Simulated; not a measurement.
# CH₆BFO₂Si: molecular dynamics (part 1 of 3)

CH₆BFO₂Si, SMILES B[Si](O)(F)OC, computed with RKS PBE/STO-3G.

It belongs to a series of runs on one base structure; here: dynamics from the start. Figures and captions count atoms from 1; the log counts them from 0 in places.

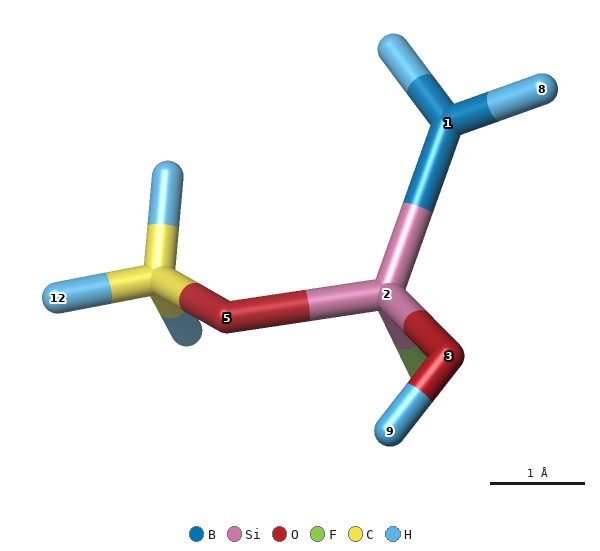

Fig. 1: The structure as given in the input (stick view, seen at a tilt; atoms are numbered from 1 in the order of the input). Bond lengths as drawn: B–H 1.18 Å, B–Si 1.96 Å, C–H 1.11 to 1.12 Å, C–O 1.47 Å, F–Si 1.66 Å, H–O 1.04 Å and O–Si 1.72 to 1.75 Å.

The input:
```yaml
crystal:
  periodic: [false, false, false]
  atoms:
    - { symbol: B, position_ang: [0.174336, -2.009708, -0.180764] }
    - { symbol: Si, position_ang: [-0.376385, -0.348709, 0.705551] }
    - { symbol: O, position_ang: [-0.196776, -0.507901, 2.413328] }
    - { symbol: F, position_ang: [-1.961781, -0.022938, 0.32502] }
    - { symbol: O, position_ang: [0.507174, 1.119248, 0.357875] }
    - { symbol: C, position_ang: [0.379136, 1.482947, -1.058952] }
    - { symbol: H, position_ang: [0.519523, -2.023437, -1.309715] }
    - { symbol: H, position_ang: [0.164504, -3.039227, 0.395786] }
    - { symbol: H, position_ang: [-0.206762, 0.474648, 2.738751] }
    - { symbol: H, position_ang: [0.810334, 0.721304, -1.758807] }
    - { symbol: H, position_ang: [-0.678819, 1.666113, -1.381426] }
    - { symbol: H, position_ang: [0.942414, 2.432461, -1.212449] }
basis:
  gaussian: { orbitals: STO-3G }
hamiltonian:
  xc: pbe
md:
  timestep: 0.5
  n_steps: 266
  ensemble: nvt_nose_hoover
  temperature: 400.0
  initial_velocities: maxwell_boltzmann
  seed: 221904
  nose_hoover: { tau: 20.0, chain_length: 3 }
scf:
  lower_state_search: "off"
```

Hardware: 1 thread of Arm Neoverse N1, 24 GiB of memory available, shared host.

Command:
```bash
dft run input.yaml --threads 1 --pin off --max-ram 2048MiB --backend cpu --events-out ev --progress --plain --runs-dir out
```

Log:
```
Engine: dft, aarch64-unknown-linux-gnu
Functional definition: PBE
  parameter kappa = 0.804
  parameter beta = 0.06672455060314922
  exchange = pbe_x(kappa = kappa, mu = beta*pi^2/3)
  correlation = pbe_c(beta = beta)
these checks for a lower state are left out or cut short: stability, starts, cluster_reference, orbital_swaps, neighbouring_geometries, increment
584 factors; integrals over basis functions are off by at most 1.5e-5 eV
mean field evaluation 1: about -16273.2315 eV, gradient 3.2e1 eV
mean field evaluation 2: about -16210.0160 eV, gradient 1.2e2 eV
mean field evaluation 4: about -16276.4166 eV, gradient 7.6e0 eV
mean field evaluation 8: about -16276.7183 eV, gradient 1.0e-1 eV
mean field evaluation 16: about -16276.6111 eV, gradient 2.3e-5 eV
mean field -16276.61113747 eV, -598.1544266188 hartree, gradient 9.0e-6 eV, S^2 0.000000; 0 other end points of the search recorded, 0 dependent functions left out
the calculation of the forces begins
reference -16276.61116136 eV, -598.1544274965 hartree; 28, 28 occupied and 12, 12 virtual orbitals, 584 factors
md step     0: t =     0.00 fs  T =   400.0 K  F+E_penalty+E_count = -16276.61113747 eV  E_kin = 0.517040 eV  conserved = -16276.09409748 eV  (16 SCF iters)
these checks for a lower state are left out or cut short: stability, starts, cluster_reference, orbital_swaps, neighbouring_geometries, increment
584 factors; integrals over basis functions are off by at most 1.4e-5 eV
mean field -16276.59215802 eV, -598.1537291367 hartree, gradient 2.0e-6 eV, S^2 0.000000; 0 other end points of the search recorded, 0 dependent functions left out
the calculation of the forces begins
reference -16276.59218184 eV, -598.1537300121 hartree; 28, 28 occupied and 12, 12 virtual orbitals, 584 factors
md step     1: t =     0.50 fs  T =   385.8 K  F+E_penalty+E_count = -16276.59215802 eV  E_kin = 0.498700 eV  conserved = -16276.09346086 eV  (22 SCF iters)
[... from here on the SCF iterations and repeated set-up lines of each step are left out, up to the last step ...]
md step     2: t =     1.00 fs  T =   348.3 K  F+E_penalty+E_count = -16276.54263856 eV  E_kin = 0.450246 eV  conserved = -16276.09242276 eV  (22 SCF iters)
md step     3: t =     1.50 fs  T =   299.4 K  F+E_penalty+E_count = -16276.47820212 eV  E_kin = 0.386945 eV  conserved = -16276.09137947 eV  (22 SCF iters)
md step     4: t =     2.00 fs  T =   251.3 K  F+E_penalty+E_count = -16276.41509948 eV  E_kin = 0.324843 eV  conserved = -16276.09056820 eV  (22 SCF iters)
md step     5: t =     2.50 fs  T =   214.1 K  F+E_penalty+E_count = -16276.36619781 eV  E_kin = 0.276700 eV  conserved = -16276.09010760 eV  (21 SCF iters)
md step     6: t =     3.00 fs  T =   193.3 K  F+E_penalty+E_count = -16276.33887179 eV  E_kin = 0.249848 eV  conserved = -16276.09004746 eV  (22 SCF iters)
md step     7: t =     3.50 fs  T =   189.7 K  F+E_penalty+E_count = -16276.33408937 eV  E_kin = 0.245268 eV  conserved = -16276.09039661 eV  (21 SCF iters)
md step     8: t =     4.00 fs  T =   199.2 K  F+E_penalty+E_count = -16276.34632888 eV  E_kin = 0.257525 eV  conserved = -16276.09110628 eV  (21 SCF iters)
md step     9: t =     4.50 fs  T =   213.3 K  F+E_penalty+E_count = -16276.36453869 eV  E_kin = 0.275762 eV  conserved = -16276.09202248 eV  (21 SCF iters)
md step    10: t =     5.00 fs  T =   221.6 K  F+E_penalty+E_count = -16276.37483812 eV  E_kin = 0.286424 eV  conserved = -16276.09282416 eV  (21 SCF iters)
md step    11: t =     5.50 fs  T =   215.4 K  F+E_penalty+E_count = -16276.36573422 eV  E_kin = 0.278444 eV  conserved = -16276.09303502 eV  (21 SCF iters)
md step    12: t =     6.00 fs  T =   193.6 K  F+E_penalty+E_count = -16276.33532997 eV  E_kin = 0.250221 eV  conserved = -16276.09226454 eV  (21 SCF iters)
md step    13: t =     6.50 fs  T =   165.9 K  F+E_penalty+E_count = -16276.29664077 eV  E_kin = 0.214507 eV  conserved = -16276.09068800 eV  (21 SCF iters)
md step    14: t =     7.00 fs  T =   150.7 K  F+E_penalty+E_count = -16276.27414551 eV  E_kin = 0.194789 eV  conserved = -16276.08930096 eV  (21 SCF iters)
md step    15: t =     7.50 fs  T =   163.2 K  F+E_penalty+E_count = -16276.28874906 eV  E_kin = 0.210993 eV  conserved = -16276.08925036 eV  (20 SCF iters)
md step    16: t =     8.00 fs  T =   204.3 K  F+E_penalty+E_count = -16276.34120762 eV  E_kin = 0.264052 eV  conserved = -16276.09065470 eV  (21 SCF iters)
md step    17: t =     8.50 fs  T =   258.4 K  F+E_penalty+E_count = -16276.41027019 eV  E_kin = 0.334027 eV  conserved = -16276.09246791 eV  (22 SCF iters)
md step    18: t =     9.00 fs  T =   304.5 K  F+E_penalty+E_count = -16276.46750604 eV  E_kin = 0.393649 eV  conserved = -16276.09358587 eV  (22 SCF iters)
md step    19: t =     9.50 fs  T =   328.0 K  F+E_penalty+E_count = -16276.49385213 eV  E_kin = 0.424003 eV  conserved = -16276.09367211 eV  (22 SCF iters)
md step    20: t =    10.00 fs  T =   325.6 K  F+E_penalty+E_count = -16276.48568676 eV  E_kin = 0.420852 eV  conserved = -16276.09302131 eV  (22 SCF iters)
md step    21: t =    10.50 fs  T =   303.1 K  F+E_penalty+E_count = -16276.45130005 eV  E_kin = 0.391736 eV  conserved = -16276.09207841 eV  (22 SCF iters)
md step    22: t =    11.00 fs  T =   270.6 K  F+E_penalty+E_count = -16276.40437653 eV  E_kin = 0.349818 eV  conserved = -16276.09116793 eV  (22 SCF iters)
md step    23: t =    11.50 fs  T =   238.8 K  F+E_penalty+E_count = -16276.35878637 eV  E_kin = 0.308727 eV  conserved = -16276.09046699 eV  (22 SCF iters)
md step    24: t =    12.00 fs  T =   216.1 K  F+E_penalty+E_count = -16276.32547441 eV  E_kin = 0.279378 eV  conserved = -16276.09006901 eV  (21 SCF iters)
md step    25: t =    12.50 fs  T =   207.4 K  F+E_penalty+E_count = -16276.31070376 eV  E_kin = 0.268141 eV  conserved = -16276.09003578 eV  (22 SCF iters)
md step    26: t =    13.00 fs  T =   213.3 K  F+E_penalty+E_count = -16276.31494163 eV  E_kin = 0.275672 eV  conserved = -16276.09040580 eV  (22 SCF iters)
md step    27: t =    13.50 fs  T =   229.2 K  F+E_penalty+E_count = -16276.33227677 eV  E_kin = 0.296299 eV  conserved = -16276.09115701 eV  (22 SCF iters)
md step    28: t =    14.00 fs  T =   246.4 K  F+E_penalty+E_count = -16276.35095247 eV  E_kin = 0.318537 eV  conserved = -16276.09212726 eV  (21 SCF iters)
md step    29: t =    14.50 fs  T =   253.7 K  F+E_penalty+E_count = -16276.35618258 eV  E_kin = 0.327904 eV  conserved = -16276.09293312 eV  (22 SCF iters)
md step    30: t =    15.00 fs  T =   242.2 K  F+E_penalty+E_count = -16276.33630684 eV  E_kin = 0.313016 eV  conserved = -16276.09300883 eV  (22 SCF iters)
md step    31: t =    15.50 fs  T =   211.9 K  F+E_penalty+E_count = -16276.29132181 eV  E_kin = 0.273884 eV  conserved = -16276.09194870 eV  (22 SCF iters)
md step    32: t =    16.00 fs  T =   175.6 K  F+E_penalty+E_count = -16276.23836032 eV  E_kin = 0.227008 eV  conserved = -16276.09010351 eV  (22 SCF iters)
md step    33: t =    16.50 fs  T =   154.3 K  F+E_penalty+E_count = -16276.20570617 eV  E_kin = 0.199480 eV  conserved = -16276.08873330 eV  (22 SCF iters)
md step    34: t =    17.00 fs  T =   163.5 K  F+E_penalty+E_count = -16276.21408561 eV  E_kin = 0.211377 eV  conserved = -16276.08898116 eV  (15 SCF iters)
md step    35: t =    17.50 fs  T =   201.3 K  F+E_penalty+E_count = -16276.26006918 eV  E_kin = 0.260212 eV  conserved = -16276.09060393 eV  (22 SCF iters)
md step    36: t =    18.00 fs  T =   250.0 K  F+E_penalty+E_count = -16276.31898344 eV  E_kin = 0.323122 eV  conserved = -16276.09228231 eV  (22 SCF iters)
md step    37: t =    18.50 fs  T =   289.3 K  F+E_penalty+E_count = -16276.36361529 eV  E_kin = 0.373894 eV  conserved = -16276.09302436 eV  (22 SCF iters)
md step    38: t =    19.00 fs  T =   307.7 K  F+E_penalty+E_count = -16276.37956108 eV  E_kin = 0.397750 eV  conserved = -16276.09278111 eV  (22 SCF iters)
md step    39: t =    19.50 fs  T =   305.0 K  F+E_penalty+E_count = -16276.36743958 eV  E_kin = 0.394266 eV  conserved = -16276.09201958 eV  (22 SCF iters)
md step    40: t =    20.00 fs  T =   287.9 K  F+E_penalty+E_count = -16276.33681392 eV  E_kin = 0.372085 eV  conserved = -16276.09118274 eV  (22 SCF iters)
md step    41: t =    20.50 fs  T =   265.0 K  F+E_penalty+E_count = -16276.29955767 eV  E_kin = 0.342596 eV  conserved = -16276.09049796 eV  (22 SCF iters)
md step    42: t =    21.00 fs  T =   244.5 K  F+E_penalty+E_count = -16276.26597618 eV  E_kin = 0.315995 eV  conserved = -16276.09003540 eV  (22 SCF iters)
md step    43: t =    21.50 fs  T =   231.8 K  F+E_penalty+E_count = -16276.24325218 eV  E_kin = 0.299576 eV  conserved = -16276.08981589 eV  (15 SCF iters)
md step    44: t =    22.00 fs  T =   229.7 K  F+E_penalty+E_count = -16276.23478768 eV  E_kin = 0.296939 eV  conserved = -16276.08987356 eV  (15 SCF iters)
md step    45: t =    22.50 fs  T =   237.7 K  F+E_penalty+E_count = -16276.23952979 eV  E_kin = 0.307231 eV  conserved = -16276.09025746 eV  (21 SCF iters)
md step    46: t =    23.00 fs  T =   251.0 K  F+E_penalty+E_count = -16276.25125686 eV  E_kin = 0.324389 eV  conserved = -16276.09097686 eV  (22 SCF iters)
md step    47: t =    23.50 fs  T =   260.9 K  F+E_penalty+E_count = -16276.25869280 eV  E_kin = 0.337271 eV  conserved = -16276.09188993 eV  (22 SCF iters)
md step    48: t =    24.00 fs  T =   257.1 K  F+E_penalty+E_count = -16276.24809789 eV  E_kin = 0.332307 eV  conserved = -16276.09258576 eV  (22 SCF iters)
md step    49: t =    24.50 fs  T =   232.2 K  F+E_penalty+E_count = -16276.20991475 eV  E_kin = 0.300160 eV  conserved = -16276.09241669 eV  (22 SCF iters)
md step    50: t =    25.00 fs  T =   189.7 K  F+E_penalty+E_count = -16276.14845249 eV  E_kin = 0.245145 eV  conserved = -16276.09094413 eV  (22 SCF iters)
md step    51: t =    25.50 fs  T =   147.3 K  F+E_penalty+E_count = -16276.08755942 eV  E_kin = 0.190403 eV  conserved = -16276.08871764 eV  (22 SCF iters)
md step    52: t =    26.00 fs  T =   130.6 K  F+E_penalty+E_count = -16276.06140945 eV  E_kin = 0.168797 eV  conserved = -16276.08738427 eV  (22 SCF iters)
md step    53: t =    26.50 fs  T =   154.8 K  F+E_penalty+E_count = -16276.09019866 eV  E_kin = 0.200052 eV  conserved = -16276.08818688 eV  (22 SCF iters)
md step    54: t =    27.00 fs  T =   211.9 K  F+E_penalty+E_count = -16276.16218805 eV  E_kin = 0.273927 eV  conserved = -16276.09044318 eV  (22 SCF iters)
md step    55: t =    27.50 fs  T =   277.0 K  F+E_penalty+E_count = -16276.24278387 eV  E_kin = 0.357994 eV  conserved = -16276.09235928 eV  (22 SCF iters)
md step    56: t =    28.00 fs  T =   325.9 K  F+E_penalty+E_count = -16276.30025576 eV  E_kin = 0.421315 eV  conserved = -16276.09291564 eV  (22 SCF iters)
md step    57: t =    28.50 fs  T =   348.6 K  F+E_penalty+E_count = -16276.32209826 eV  E_kin = 0.450587 eV  conserved = -16276.09232973 eV  (22 SCF iters)
md step    58: t =    29.00 fs  T =   348.1 K  F+E_penalty+E_count = -16276.31367252 eV  E_kin = 0.449904 eV  conserved = -16276.09130079 eV  (22 SCF iters)
md step    59: t =    29.50 fs  T =   334.2 K  F+E_penalty+E_count = -16276.28856478 eV  E_kin = 0.431988 eV  conserved = -16276.09035160 eV  (22 SCF iters)
md step    60: t =    30.00 fs  T =   317.4 K  F+E_penalty+E_count = -16276.26046472 eV  E_kin = 0.410229 eV  conserved = -16276.08968472 eV  (22 SCF iters)
md step    61: t =    30.50 fs  T =   305.4 K  F+E_penalty+E_count = -16276.23943938 eV  E_kin = 0.394757 eV  conserved = -16276.08931640 eV  (22 SCF iters)
md step    62: t =    31.00 fs  T =   302.8 K  F+E_penalty+E_count = -16276.23111685 eV  E_kin = 0.391381 eV  conserved = -16276.08922852 eV  (22 SCF iters)
md step    63: t =    31.50 fs  T =   310.6 K  F+E_penalty+E_count = -16276.23666124 eV  E_kin = 0.401430 eV  conserved = -16276.08943767 eV  (22 SCF iters)
md step    64: t =    32.00 fs  T =   326.0 K  F+E_penalty+E_count = -16276.25244391 eV  E_kin = 0.421362 eV  conserved = -16276.08999088 eV  (22 SCF iters)
md step    65: t =    32.50 fs  T =   342.1 K  F+E_penalty+E_count = -16276.26948944 eV  E_kin = 0.442247 eV  conserved = -16276.09089017 eV  (22 SCF iters)
md step    66: t =    33.00 fs  T =   348.3 K  F+E_penalty+E_count = -16276.27383919 eV  E_kin = 0.450220 eV  conserved = -16276.09195962 eV  (22 SCF iters)
md step    67: t =    33.50 fs  T =   332.6 K  F+E_penalty+E_count = -16276.24982356 eV  E_kin = 0.429904 eV  conserved = -16276.09269841 eV  (22 SCF iters)
md step    68: t =    34.00 fs  T =   288.2 K  F+E_penalty+E_count = -16276.18812755 eV  E_kin = 0.372490 eV  conserved = -16276.09232747 eV  (22 SCF iters)
md step    69: t =    34.50 fs  T =   221.8 K  F+E_penalty+E_count = -16276.09723286 eV  E_kin = 0.286713 eV  conserved = -16276.09036546 eV  (22 SCF iters)
md step    70: t =    35.00 fs  T =   157.6 K  F+E_penalty+E_count = -16276.00918420 eV  E_kin = 0.203778 eV  conserved = -16276.08761028 eV  (22 SCF iters)
md step    71: t =    35.50 fs  T =   127.0 K  F+E_penalty+E_count = -16275.96627020 eV  E_kin = 0.164123 eV  conserved = -16276.08616530 eV  (22 SCF iters)
md step    72: t =    36.00 fs  T =   146.0 K  F+E_penalty+E_count = -16275.99025968 eV  E_kin = 0.188691 eV  conserved = -16276.08738883 eV  (16 SCF iters)
md step    73: t =    36.50 fs  T =   202.0 K  F+E_penalty+E_count = -16276.06313580 eV  E_kin = 0.261169 eV  conserved = -16276.09014961 eV  (22 SCF iters)
md step    74: t =    37.00 fs  T =   264.4 K  F+E_penalty+E_count = -16276.14261943 eV  E_kin = 0.341795 eV  conserved = -16276.09221556 eV  (22 SCF iters)
md step    75: t =    37.50 fs  T =   307.3 K  F+E_penalty+E_count = -16276.19440962 eV  E_kin = 0.397171 eV  conserved = -16276.09254964 eV  (21 SCF iters)
md step    76: t =    38.00 fs  T =   322.8 K  F+E_penalty+E_count = -16276.20920672 eV  E_kin = 0.417196 eV  conserved = -16276.09158732 eV  (21 SCF iters)
md step    77: t =    38.50 fs  T =   318.6 K  F+E_penalty+E_count = -16276.19823263 eV  E_kin = 0.411853 eV  conserved = -16276.09023181 eV  (22 SCF iters)
md step    78: t =    39.00 fs  T =   308.9 K  F+E_penalty+E_count = -16276.18037680 eV  E_kin = 0.399235 eV  conserved = -16276.08912382 eV  (22 SCF iters)
md step    79: t =    39.50 fs  T =   306.1 K  F+E_penalty+E_count = -16276.17211631 eV  E_kin = 0.395607 eV  conserved = -16276.08850410 eV  (22 SCF iters)
md step    80: t =    40.00 fs  T =   317.8 K  F+E_penalty+E_count = -16276.18311520 eV  E_kin = 0.410798 eV  conserved = -16276.08835962 eV  (22 SCF iters)
md step    81: t =    40.50 fs  T =   346.2 K  F+E_penalty+E_count = -16276.21581472 eV  E_kin = 0.447534 eV  conserved = -16276.08859743 eV  (22 SCF iters)
md step    82: t =    41.00 fs  T =   388.6 K  F+E_penalty+E_count = -16276.26651306 eV  E_kin = 0.502335 eV  conserved = -16276.08915446 eV  (22 SCF iters)
md step    83: t =    41.50 fs  T =   438.1 K  F+E_penalty+E_count = -16276.32626104 eV  E_kin = 0.566318 eV  conserved = -16276.09002395 eV  (22 SCF iters)
md step    84: t =    42.00 fs  T =   483.9 K  F+E_penalty+E_count = -16276.38118423 eV  E_kin = 0.625543 eV  conserved = -16276.09118693 eV  (22 SCF iters)
md step    85: t =    42.50 fs  T =   512.1 K  F+E_penalty+E_count = -16276.41327609 eV  E_kin = 0.661957 eV  conserved = -16276.09245150 eV  (22 SCF iters)
md step    86: t =    43.00 fs  T =   508.5 K  F+E_penalty+E_count = -16276.40404086 eV  E_kin = 0.657274 eV  conserved = -16276.09326258 eV  (22 SCF iters)
md step    87: t =    43.50 fs  T =   465.7 K  F+E_penalty+E_count = -16276.34345921 eV  E_kin = 0.602012 eV  conserved = -16276.09274393 eV  (22 SCF iters)
md step    88: t =    44.00 fs  T =   392.7 K  F+E_penalty+E_count = -16276.24273258 eV  E_kin = 0.507661 eV  conserved = -16276.09039911 eV  (22 SCF iters)
md step    89: t =    44.50 fs  T =   318.1 K  F+E_penalty+E_count = -16276.13987557 eV  E_kin = 0.411210 eV  conserved = -16276.08726887 eV  (22 SCF iters)
md step    90: t =    45.00 fs  T =   277.1 K  F+E_penalty+E_count = -16276.08263852 eV  E_kin = 0.358219 eV  conserved = -16276.08580405 eV  (21 SCF iters)
md step    91: t =    45.50 fs  T =   286.1 K  F+E_penalty+E_count = -16276.09298434 eV  E_kin = 0.369764 eV  conserved = -16276.08732039 eV  (22 SCF iters)
md step    92: t =    46.00 fs  T =   329.1 K  F+E_penalty+E_count = -16276.14856278 eV  E_kin = 0.425443 eV  conserved = -16276.09027095 eV  (21 SCF iters)
md step    93: t =    46.50 fs  T =   373.3 K  F+E_penalty+E_count = -16276.20403082 eV  E_kin = 0.482481 eV  conserved = -16276.09222668 eV  (22 SCF iters)
md step    94: t =    47.00 fs  T =   393.5 K  F+E_penalty+E_count = -16276.22638453 eV  E_kin = 0.508594 eV  conserved = -16276.09230290 eV  (22 SCF iters)
md step    95: t =    47.50 fs  T =   384.8 K  F+E_penalty+E_count = -16276.21013382 eV  E_kin = 0.497386 eV  conserved = -16276.09111454 eV  (22 SCF iters)
md step    96: t =    48.00 fs  T =   357.8 K  F+E_penalty+E_count = -16276.17013744 eV  E_kin = 0.462539 eV  conserved = -16276.08961933 eV  (22 SCF iters)
md step    97: t =    48.50 fs  T =   328.5 K  F+E_penalty+E_count = -16276.12767218 eV  E_kin = 0.424636 eV  conserved = -16276.08845118 eV  (22 SCF iters)
md step    98: t =    49.00 fs  T =   310.3 K  F+E_penalty+E_count = -16276.10026261 eV  E_kin = 0.401037 eV  conserved = -16276.08785148 eV  (22 SCF iters)
md step    99: t =    49.50 fs  T =   310.5 K  F+E_penalty+E_count = -16276.09727459 eV  E_kin = 0.401297 eV  conserved = -16276.08779841 eV  (22 SCF iters)
md step   100: t =    50.00 fs  T =   330.1 K  F+E_penalty+E_count = -16276.11969122 eV  E_kin = 0.426733 eV  conserved = -16276.08815497 eV  (22 SCF iters)
md step   101: t =    50.50 fs  T =   365.2 K  F+E_penalty+E_count = -16276.16189039 eV  E_kin = 0.472015 eV  conserved = -16276.08879609 eV  (22 SCF iters)
md step   102: t =    51.00 fs  T =   407.6 K  F+E_penalty+E_count = -16276.21350243 eV  E_kin = 0.526897 eV  conserved = -16276.08967843 eV  (22 SCF iters)
md step   103: t =    51.50 fs  T =   446.5 K  F+E_penalty+E_count = -16276.26032373 eV  E_kin = 0.577136 eV  conserved = -16276.09079680 eV  (22 SCF iters)
md step   104: t =    52.00 fs  T =   468.3 K  F+E_penalty+E_count = -16276.28497064 eV  E_kin = 0.605315 eV  conserved = -16276.09200386 eV  (22 SCF iters)
md step   105: t =    52.50 fs  T =   459.7 K  F+E_penalty+E_count = -16276.26993189 eV  E_kin = 0.594165 eV  conserved = -16276.09276601 eV  (22 SCF iters)
md step   106: t =    53.00 fs  T =   414.1 K  F+E_penalty+E_count = -16276.20621857 eV  E_kin = 0.535296 eV  conserved = -16276.09217502 eV  (21 SCF iters)
md step   107: t =    53.50 fs  T =   341.7 K  F+E_penalty+E_count = -16276.10648101 eV  E_kin = 0.441667 eV  conserved = -16276.08970338 eV  (21 SCF iters)
md step   108: t =    54.00 fs  T =   272.5 K  F+E_penalty+E_count = -16276.01080919 eV  E_kin = 0.352209 eV  conserved = -16276.08649629 eV  (22 SCF iters)
```

Run time: the PBE/STO-3G dynamics run behind this (12 atoms in its input) took 14 min on one thread of Arm Neoverse N1. The machine was shared with other jobs. The program was a development build.
